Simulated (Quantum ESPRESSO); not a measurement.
# CdCl₂: electron bands

A single layer of CdCl₂ with a hexagonal cell, 2.9 Å from its lowest to its highest nuclei; a = 3.905 Å in the plane. The bands below were taken from a PBE calculation by Quantum ESPRESSO (a plane-wave cutoff of 1279 eV). Dots are the computed points. Zero is the top of the valence band.

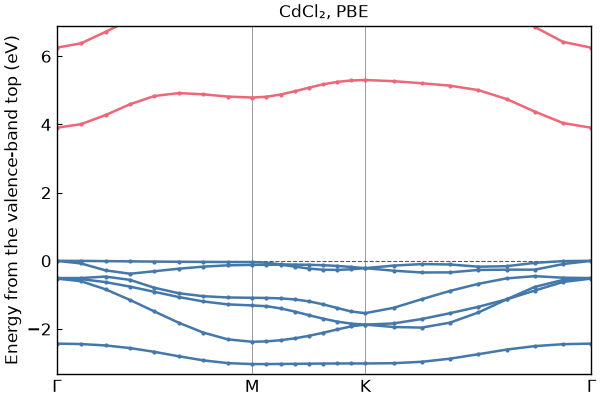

Both band edges lie at Γ on this path. The smallest gap on the path, 3.90 eV, is a vertical one to within 0.01 eV. The top valence bands (6 of them) reach down to −3.0 eV. PBE as a rule gives too small a gap, so the measured one is probably larger. The run leaves out spin–orbit coupling, which splits some of these bands by up to a few tenths of an eV.

| point | highest filled (eV) | lowest empty (eV) | difference (eV) |
| --- | --- | --- | --- |
| Γ | 0.00 | 3.90 | 3.90 |
| M | −0.04 | 4.79 | 4.83 |
| K | −0.22 | 5.30 | 5.52 |

Wall times in the study that this comes from, which may hold more runs than are used here (Quantum ESPRESSO's pw.x, PBE, CdCl2, 3 atoms, cutoff 94 Ry), all on 4 MPI ranks of Arm Neoverse V1, shared host:

| run | k-mesh | wall time |
| --- | --- | --- |
| SCF | 9×9×1 | 36 s |
| bands at fixed density | – | 24 s |

Each time is that of one step. Some steps read the files of earlier runs, which need not all be listed here.

[This study's Quantum ESPRESSO runs used version 7.5.]
